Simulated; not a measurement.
# Stack of 1T-MgBr2 under 1T-ZnBr2, upper layer turned by 180° in a perpendicular field, part 2 of 2

What dipole does a perpendicular field induce in the stack of 1T-MgBr2 under 1T-ZnBr2, upper layer turned by 180°, and does the gap follow? A positive field points along +c.

Plane-wave DFT, PBE-D3(BJ), built-in PAW.

So far, gap on the k-mesh (eV): step 2 (relaxation) 3.51.

**3. Atoms held, field 0, start network**

A sawtooth potential applies the field, turning back in the middle of the vacuum. With the dipole correction the typed value is the field outside the slab. The induced dipole is small, so the SCF threshold is tight.

The cell differs from the one that the last finished run ended in (c 48.003 → 27.289 Å).

File input.yaml:

```yaml
crystal:
  lattice:
    - [3.7817245168, 0.0, 0.0]
    - [-1.8908622584, 3.2750695016, 0.0]
    - [0.0, 0.0, 27.2887459436]
  atoms:
    - { symbol: Br, position: [0.6666666667, 0.3333333333, 0.3298062879] }
    - { symbol: Mg, position: [0.0, 0.0, 0.3859021539] }
    - { symbol: Br, position: [0.3333333333, 0.6666666667, 0.4418271065] }
    - { symbol: Br, position: [0.6666666667, 0.3333333333, 0.562021179] }
    - { symbol: Zn, position: [0.3333333333, 0.6666666667, 0.6160191612] }
    - { symbol: Br, position: [0.0, 0.0, 0.6701937121] }
kpoints:
  mp_grid: { grid: [18, 18, 1] }
  band_path:
    path: [[0, 0, 0], [0.5, 0, 0], [0.33333333, 0.33333333, 0], [0, 0, 0]]
    npoints: 16
hamiltonian:
  xc: pbe
  dispersion: d3bj
scf:
  occupations: { method: fermi_dirac, width: 0.02585 }
  convergence: { dr2_threshold: 1.0e-10 }
efield:
  axis: 3
  dipole_correction: true
  ramp_position: 0.97
  ramp_width: 0.06
  amplitude: 0
output:
  dos: { projected: true, e_range: [-6, 5] }
  write_potential: true
  write_density: true
  volumetric_format: npy
  elf: true
```

Run with:

```bash
$ dft run input.yaml --threads 4 --pin off --max-ram 6144MiB --backend cpu --events-out ev --progress --plain --runs-dir out
```

Numbers of over 12 decimals in the logs are rounded to 6 here.

Output:

```text
[...]
Crystal: 6 atoms, lattice volume = 337.982 Å³
Basis set: ecut = 420 eV, 6619 PW (Γ)
Bands: 31, of which v1, the nominal top of the filled ones, is band 25 counted from 1 (24 counted from 0)
Symmetry: 6 space group operations
[...]
k-points: 37 of 324 (time reversal used)
[...]
SCF iter   1: F=—  HF=-16383.875396 eV  |F-HF|=—  |Δ(HF+E_count)|=         —  Δρ=6.41e-4  dr2=5.94e-3  ethr=1.77e-3  p=-0.039 e·Å  D=-2.08e-2 V/Å  ΔV_dip=0.57 eV  dr2_dipole=3.24e-3  V_vac-E_F(+/−)=5.38/4.81 eV  ⟨swp⟩=15.3  Hψ=8292  notcnv=0  defer=7
efield: sawtooth ramp at fractional position 0.9700 (set: `efield.ramp_position`, or a place that a band, a saddle search or an elastic batch's reference lends), width 0.0600; the density the first Hamiltonian is built on has a dipole p = -0.039 e·Å; the dipole correction subtracts the counter field D = -2.08e-2 V/Å, which shifts the + side's vacuum level by +0.57 eV against the − side's; the planar-averaged density in the ramp window peaks in size at 4.6e-6 e/Å³
[...]
SCF iter   2: F=—  HF=-16383.874515 eV  |F-HF|=—  |Δ(HF+E_count)|=   8.81e-4  Δρ=4.18e-4  dr2=1.50e-3  ethr=1.19e-5  p=-0.013 e·Å  D=-6.85e-3 V/Å  ΔV_dip=0.19 eV  dr2_dipole=5.61e-5  V_vac-E_F(+/−)=5.32/5.14 eV  ⟨swp⟩=3.1  Hψ=2573  notcnv=0  defer=57
[...]
SCF iter  10: F=-16383.874210 eV  HF=-16383.874210 eV  |F-HF|=9.09e-12  |Δ(HF+E_count)|=  5.02e-10  Δρ=7.73e-8  dr2=2.72e-11  ethr=1.00e-12  p=-0.001 e·Å  D=-7.13e-4 V/Å  ΔV_dip=0.02 eV  dr2_dipole=5.93e-13  V_vac-E_F(+/−)=5.30/5.28 eV  ⟨swp⟩=12.8  Hψ=4204  notcnv=0
SCF 1 converged in 10 iterations: F = -16383.874210 eV  dr2 = 2.72e-11
[...]
NSCF: frozen V_eff on 49 k-points
efield: sawtooth ramp at fractional position 0.9700 (kept from the solve that this one continues, or follows in the run), width 0.0600; the density the first Hamiltonian is built on has a dipole p = -0.001 e·Å; the dipole correction subtracts the counter field D = -7.13e-4 V/Å, which shifts the + side's vacuum level by +0.02 eV against the − side's; the planar-averaged density in the ramp window peaks in size at 2.5e-6 e/Å³
WARN: The output density's exchange-correlation potential varies sharply where the density is thin. Do not read a vacuum level from v_tot or v_xc, or from such a field of the output density. On a cell that repeats whose density bears no net charge and no dipole along the vacuum's axis use v_es (v_loc + v_h of the components); under efield.dipole_correction with no amplitude use v_es + v_field, which holds any externa [...]
SCF converged after 10 iterations
Free energy (F): -16383.874210 eV
[...]
Internal energy: -16383.874210 eV  (E = F + TS)
E sigma→0 (E₀):  -16383.874210 eV
Fermi energy:    -0.580337 eV
Dipole field:    D = -0.000714 V/Å  (p = -0.001333 e·Å, saw-weighted, corrected)
Work function:   Φ+ = 5.2979 eV   Φ− = 5.2784 eV
Levels:          The Fermi level and band energies are counted from a zero that moves with the ramp; work functions are not
[...]
--- Band table (eV; the first three rows and the last of 37) ---
  k-point 0: bands = [... 21 lower, -2.5678, -2.5678, -2.3827, -2.3827, 1.2437, 2.5035, 3.2009, 3.5660, ... 2 higher]
  k-point 1: bands = [... 21 lower, -2.6634, -2.5810, -2.4675, -2.3664, 1.3708, 2.6227, 3.3518, 3.7057, ... 2 higher]
  k-point 2: bands = [... 21 lower, -2.7800, -2.6722, -2.6184, -2.3501, 1.6660, 2.9218, 3.7179, 4.0592, ... 2 higher]
  k-point 36: bands = [... 21 lower, -3.3676, -3.3365, -2.8920, -2.8638, 1.9799, 3.7395, 5.1371, 5.3769, ... 2 higher]
```

Run time: 48 s. Hardware: 4 threads of Intel Xeon at 2.50GHz (Skylake/Cascade Lake), shared host; peak memory 0.88 GiB.

Numbers from this step:

```
gap on the k-mesh                  : 3.500 eV
dipole along the normal            : -0.001333 e·Å
gap along the path                 : 3.500 eV
smallest direct gap along the path : 3.626 eV
ionisation energy, upper face      : 7.067 eV
electron affinity, upper face      : 3.567 eV
gap, the smaller of path and mesh  : 3.500 eV
```

Running mean over a fixed 2.7 Å (it still follows the layers) of the planar mean; the ramp of the sawtooth is left out. Electron's electrostatic potential energy less the Fermi level against z:

```tsv
z (Å)	electron's electrostatic potential energy less the Fermi level (eV)
4	5.28
6	5.25
8	-9.4e-5
10	-5.92
12	-3.91
14	0.903
16	-5.71
18	-4.72
20	3.65
22	5.29
24	5.30
```

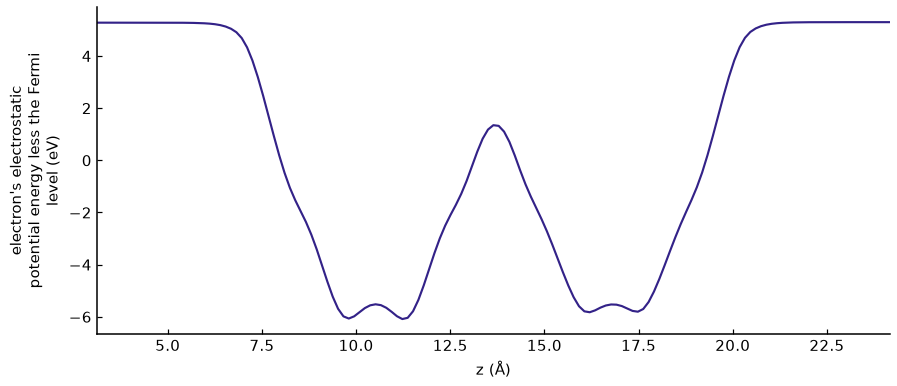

Electron's electrostatic potential energy less the Fermi level against z.

The density of states has structure finer than the step of the table below, so its rows give means over 0.5 eV, whole bins alone (the curve runs from -6 to 3.73 eV). Peaks (eV: height): -5.78: 9.88, -5.31: 20.7, -4.87: 21.9, -3.27: 10.4, -2.69: 15.0, -2.58: 15.5, -2.14: 32.0.

Density of states against energy, zero at the Fermi level of the run, which the smearing sets inside the gap; means over each step:

```tsv
energy (eV)	density of states (states/eV a cell)
-5.5	4.01
-5.0	5.08
-4.5	3.96
-4.0	3.30
-3.5	7.03
-3.0	6.43
-2.5	9.88
-2.0	8.03
-1.5	0
-1.0	0
-0.5	0
0.0	0
0.5	0
1.0	0
1.5	0.0108
2.0	1.25
2.5	2.64
3.0	0.0525
```

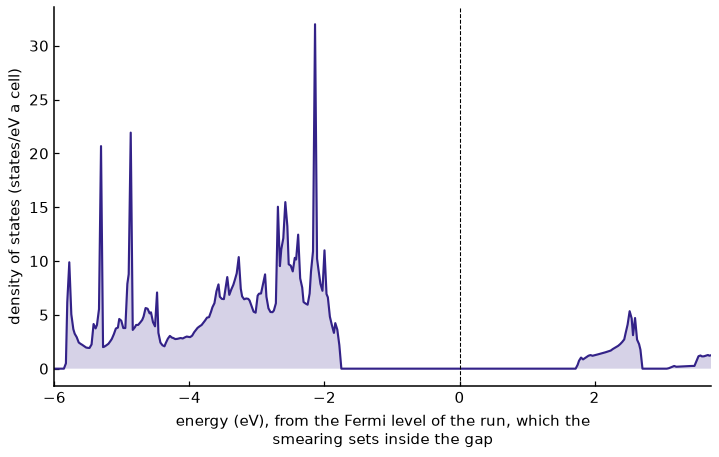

Density of states, plotted against energy.

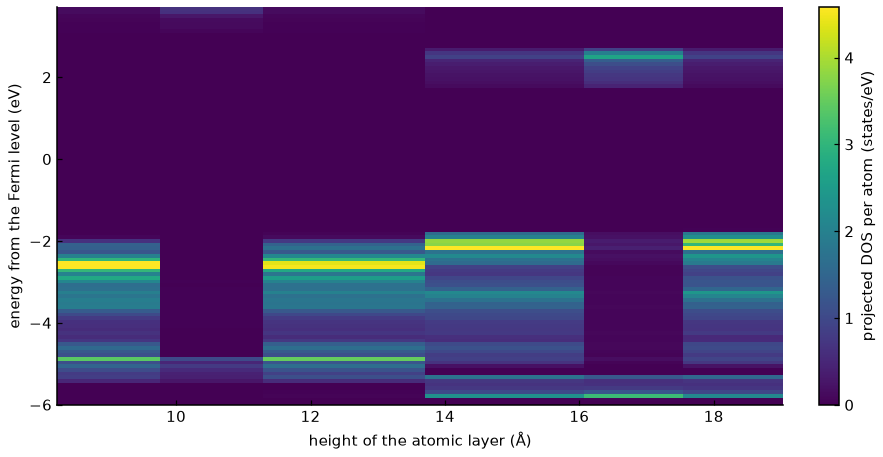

Projected DOS per atom over height of the atomic layer and energy from the Fermi level. Layers: Br Mg Br Br Zn Br from below.

The electronic bands at the labelled points (eV, zero at the Fermi level of the run, which the smearing sets inside the gap):

```tsv
point	band 22	band 23	band 24	band 25	band 26	band 27	band 28	band 29
Γ	-1.99	-1.99	-1.80	-1.80	1.82	3.08	3.78	4.15
M	-2.72	-2.47	-2.15	-1.95	1.73	3.48	4.56	4.74
K	-2.79	-2.76	-2.31	-2.28	2.56	4.32	5.72	5.96
Γ	-1.99	-1.99	-1.80	-1.80	1.82	3.08	3.78	4.15
```

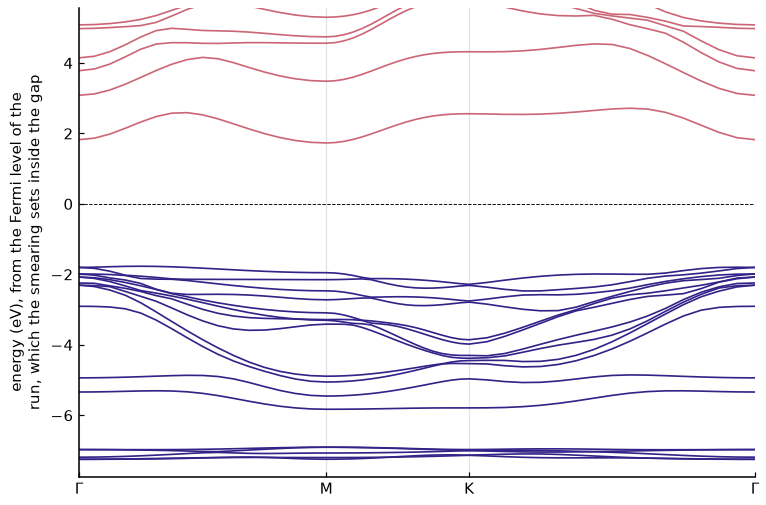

Electronic bands along the path; lines of filled and empty bands in two colours.

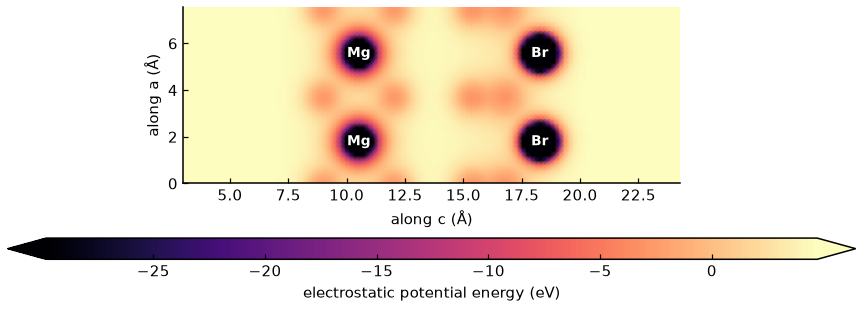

Electrostatic potential energy in the ca plane at fractional y = 0.000, with atoms of Mg and Br within 0.2 Å of it. With pseudopotentials it is smooth inside the atoms' cores, unlike the true potential. The map starts off the cell's origin, so that atoms lie inside it. The far vacuum is left out of the map.

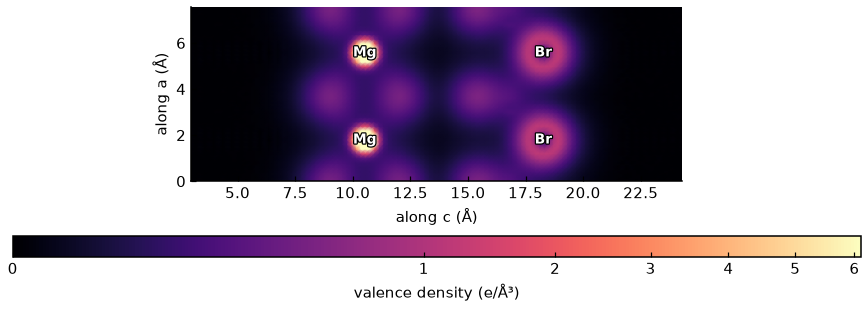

Valence density in the ca plane at fractional y = 0.000, with atoms of Mg and Br within 0.2 Å of it. It is the smooth field of the valence electrons, not physical close to the nuclei. The map starts off the cell's origin, so that atoms lie inside it. The colour scale is stretched toward low values. The far vacuum is left out of the map.

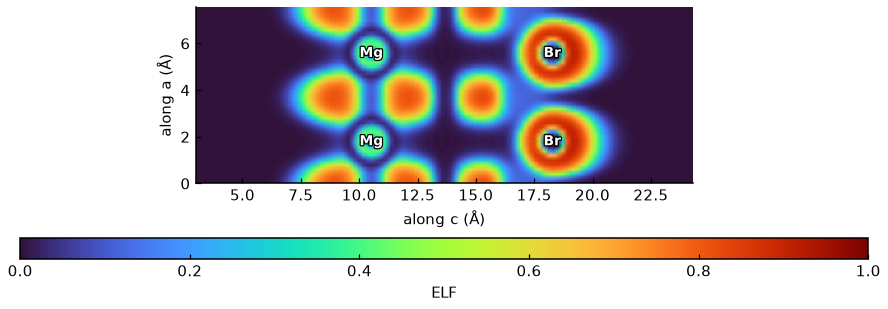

ELF in the ca plane at fractional y = 0.000, with atoms of Mg and Br within 0.2 Å of it. It is the smooth field of the valence electrons, not physical close to the nuclei. The map starts off the cell's origin, so that atoms lie inside it. The far vacuum is left out of the map.

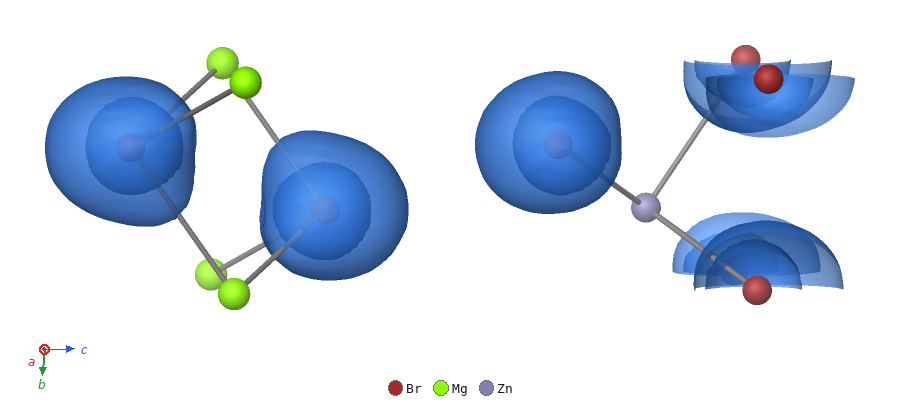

Surface of ELF = 0.83. Bonds to atoms that aren't drawn are left out.

The gap is 3.50 eV, with the valence edge 7.07 eV and the conduction edge 3.57 eV under the upper vacuum level.

**4. Single point, field 0.1 V/Å**

Changes to input.yaml since step 3:

```diff
@@ -26,7 +26,6 @@
   dipole_correction: true
-  ramp_position: 0.97
-  ramp_width: 0.06
-  amplitude: 0
+  ramp_position: 0.9597
+  ramp_width: 0.0806
+  amplitude: 0.1
 output:
-  dos: { projected: true, e_range: [-6, 5] }
   write_potential: true
@@ -34,2 +33 @@
   volumetric_format: npy
-  elf: true
```

Output:

```text
[...]
Crystal: 6 atoms, lattice volume = 337.982 Å³
Basis set: ecut = 420 eV, 6619 PW (Γ)
Bands: 31, of which v1, the nominal top of the filled ones, is band 25 counted from 1 (24 counted from 0)
Symmetry: 6 space group operations
[...]
k-points: 37 of 324 (time reversal used)
[...]
k-point 0: bands = [... 21 lower, -2.5529, -2.5529, -2.2846, -2.2846, 1.3308, 2.4095, 3.2929, 3.4779, ... 2 higher]
  k-point 1: bands = [... 21 lower, -2.6858, -2.6097, -2.3710, -2.2691, 1.4593, 2.5258, 3.4449, 3.6155, ... 2 higher]
  k-point 2: bands = [... 21 lower, -2.7365, -2.6974, -2.6041, -2.2539, 1.7580, 2.8180, 3.8132, 3.9552, ... 2 higher]
  k-point 36: bands = [... 21 lower, -3.4630, -3.4039, -2.7887, -2.7872, 2.0748, 3.6556, 5.1424, 5.2807, ... 2 higher]
[key lines of the parts left out:]
SCF converged after 12 iterations
Free energy (F): -16383.877140 eV
Fermi energy:    -0.485228 eV
Dipole field:    D = 0.032082 V/Å  (p = 0.059924 e·Å, saw-weighted, corrected)
```

It took 53 s on 4 threads; peak memory 0.86 GiB.

The dipole is 0.0599 e·Å, 0.0613 e·Å from its value without field, and the gap 3.498 eV.

**5. Single point, field -0.1 V/Å**

Changes to input.yaml since step 4:

```diff
@@ -28,3 +28,3 @@
   ramp_width: 0.0806
-  amplitude: 0.1
+  amplitude: -0.1
 output:
```

Output:

```text
[...]
Crystal: 6 atoms, lattice volume = 337.982 Å³
Basis set: ecut = 420 eV, 6619 PW (Γ)
Bands: 31, of which v1, the nominal top of the filled ones, is band 25 counted from 1 (24 counted from 0)
Symmetry: 6 space group operations
[...]
k-points: 37 of 324 (time reversal used)
[...]
k-point 0: bands = [... 21 lower, -2.4968, -2.4968, -2.4596, -2.4596, 1.1521, 2.5909, 3.1106, 3.6536, ... 2 higher]
  k-point 1: bands = [... 21 lower, -2.5851, -2.5537, -2.4991, -2.4525, 1.2781, 2.7129, 3.2593, 3.7944, ... 2 higher]
  k-point 2: bands = [... 21 lower, -2.8245, -2.6926, -2.5311, -2.4410, 1.5707, 3.0176, 3.6166, 4.1362, ... 2 higher]
  k-point 36: bands = [... 21 lower, -3.2831, -3.2678, -2.9969, -2.9278, 1.8842, 3.8209, 5.1028, 5.3372, ... 2 higher]
[key lines of the parts left out:]
SCF converged after 12 iterations
Free energy (F): -16383.877406 eV
Fermi energy:    -0.671774 eV
Dipole field:    D = -0.033516 V/Å  (p = -0.062602 e·Å, saw-weighted, corrected)
```

Run time: 47 s. Hardware: 4 threads; peak memory 0.86 GiB.

The dipole is -0.0626 e·Å, -0.0613 e·Å from its value without field, and the gap 3.496 eV.

**6. Response, atoms held**

This step: plane-wave DFT, PBE-D3(BJ), built-in PAW; response to a field along the normal, atoms held.

The dipoles give the slope, and the difference of two potentials shows where the field is screened.

Numbers from this step:

- equivalent conductor thickness p/(ε₀AE): 8.951 Å
- distance between the outer atoms: 9.289 Å

Table of dipole of the cell by applied field:

```tsv
applied field (V/Å)	dipole of the cell (e·Å)
-0.1000	-0.0626
0.0000	-0.00133
0.1000	0.0599
```

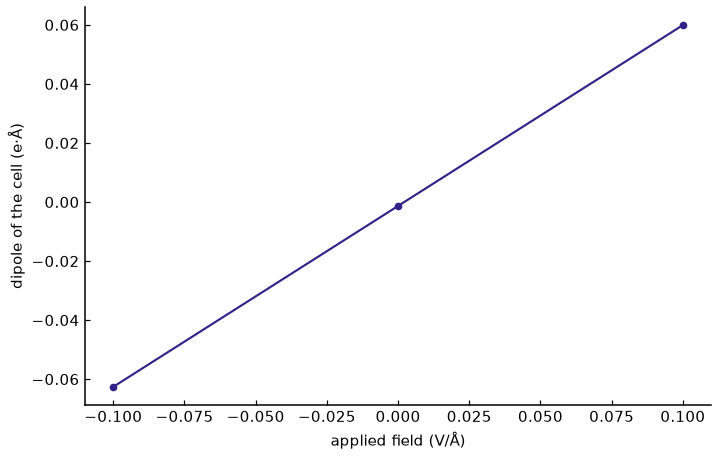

Dipole of the cell, plotted against applied field.

Local field over the applied field, running mean. From the potentials at -0.1 and 0.1 V/Å; running mean over 2.8 Å. The local field over applied field by z:

```tsv
z (Å)	local field over applied field
5	0.997
6	0.971
7	0.816
8	0.515
9	0.279
10	0.223
11	0.223
12	0.267
13	0.404
14	0.439
15	0.301
16	0.172
17	0.143
18	0.206
19	0.422
20	0.733
21	0.945
22	0.994
23	0.999
```

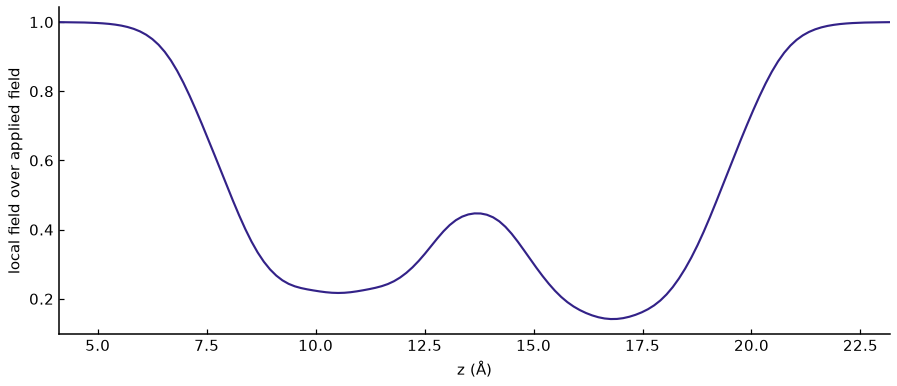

Local field over applied field, plotted against z.

The induced electron density oscillates, so the rows of the table below give means over windows of 2.98 Å about each position, cut where the curve ends. Its maxima inside the range that stand out by 2 % of the span (Å: e/Å³ per V/Å): 8.1: 0.00367, 11.1: 0.00233, 14.5: 0.00315, 17.3: 0.00146. Its minima: 9.9: -0.00236, 12.9: -0.00325, 16.2: -0.00143, 19.2: -0.00356.

Electrons, planar mean, per unit field. Table of induced electron density by z; means over each step:

```tsv
z (Å)	induced electron density (e/Å³ per V/Å)
5.61	1.7e-4
8.59	0.00113
11.57	-3.7e-4
14.55	7.2e-4
17.53	-4.4e-4
20.51	-0.00121
```

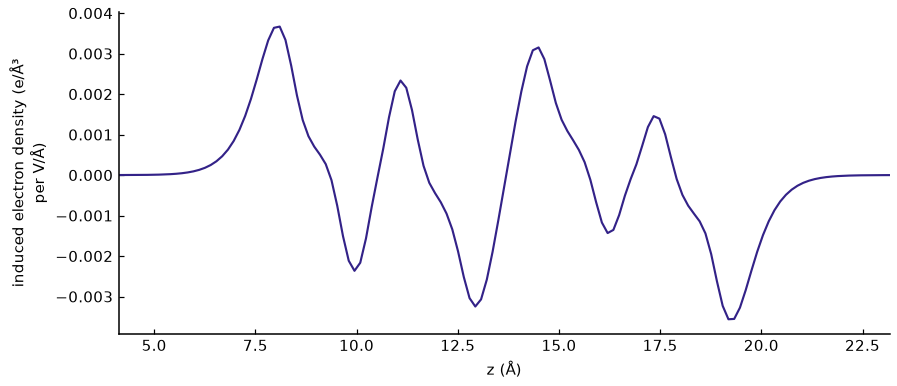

Induced electron density against z.

The smaller of the gaps on the path and on the k-mesh, counted as 0 under 0.03 eV; in a wide-gap layer a fall can come from a state in the tilted vacuum. The gap stays at 3.50 eV for applied field from -0.1 to 0.1 V/Å.

By hand: between -0.1 and 0.1 V/Å the dipole changes by 0.1225 e·Å, a slope of 0.6126 e·Å²/V. A perfect conductor of thickness t has p = ε₀AEt, so t = 180.95 × 0.6126 / 12.385 = 8.95 Å (e/ε₀ = 180.95 V·Å, A in Å²).

The induced dipole is that of a conductor 8.95 Å thick.

**7. Summary of results**

* gap without field: 3.50 eV
* ionisation energy, upper face: 7.07 eV
* electron affinity, upper face: 3.57 eV
* equivalent conductor thickness, atoms held: 8.95 Å

The induced dipole equals that of a perfect conductor 8.95 Å thick, while the outer atoms lie 9.29 Å apart; an out-of-plane ε follows only once a thickness t is chosen, by 1 − 1/ε = 8.95 Å / t. The gap stays within 0.01 eV of 3.50 eV over the fields run, up to 0.1 V/Å in size. Semilocal functionals give gaps that are too small, and excitons are not included. Spin-orbit coupling is left out.

[Logs are printed without paths, hosts, clocks, repeated set-up lines and the standing remarks that a program may print on its own settings, such as how far it seeks lower states.]

[Hosts, paths, dates, database ids (printed as entryN), source tags and the programs' standing remarks are cut or masked in the printed files.]

[Maps of the electrostatic potential energy from the program leave out the sawtooth potential of an applied field or a dipole correction, so their vacuum need not be flat; planar profiles and work functions include it.]
